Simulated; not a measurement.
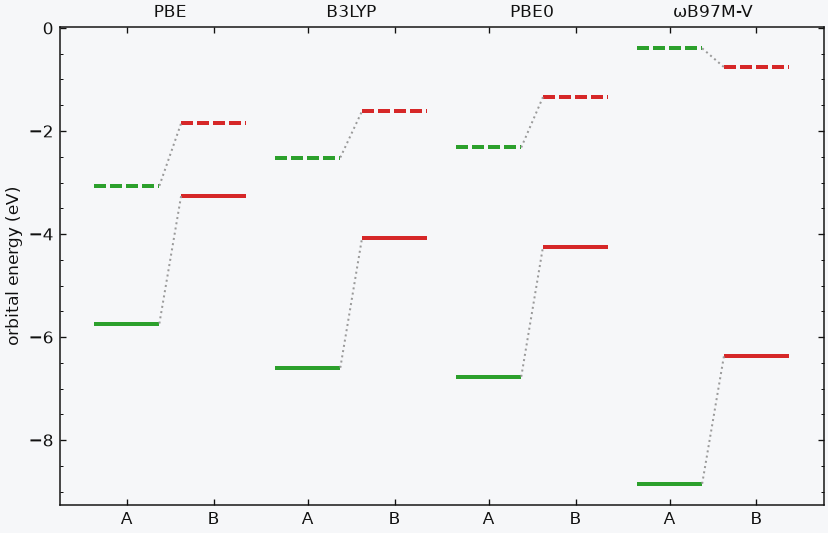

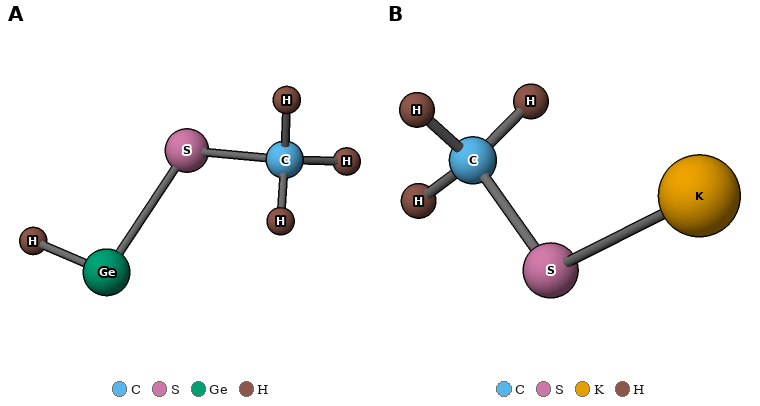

One change: A, CH₄GeS (SMILES C[S][GeH]), becomes B, CH₃KS (SMILES C[S][K]). GeH on S is replaced by K. HOMO (solid) and LUMO (dashed) computed in def2-TZVPP at PBE0-D4/def2-TZVP geometries, both minima by their frequencies, gas phase.

What does the change do to HOMO and LUMO?

Answer. PBE: the HOMO rises by 2.47 eV, the LUMO rises by 1.21 eV, and the separation goes from 2.67 to 1.41 eV. B3LYP: the HOMO rises by 2.52 eV, the LUMO rises by 0.90 eV, and the separation goes from 4.08 to 2.47 eV. PBE0: the HOMO rises by 2.52 eV, the LUMO rises by 0.98 eV, and the separation goes from 4.45 to 2.91 eV. ωB97M-V: the HOMO rises by 2.47 eV, the LUMO falls by 0.36 eV, and the separation goes from 8.45 to 5.62 eV.

Do the functionals agree on the effect?

Answer. Not on every direction; the HOMO shift lies between 2.47 and 2.52 eV and the LUMO shift between −0.36 and 1.21 eV, while the separations themselves differ by up to 5.8 eV between functionals.
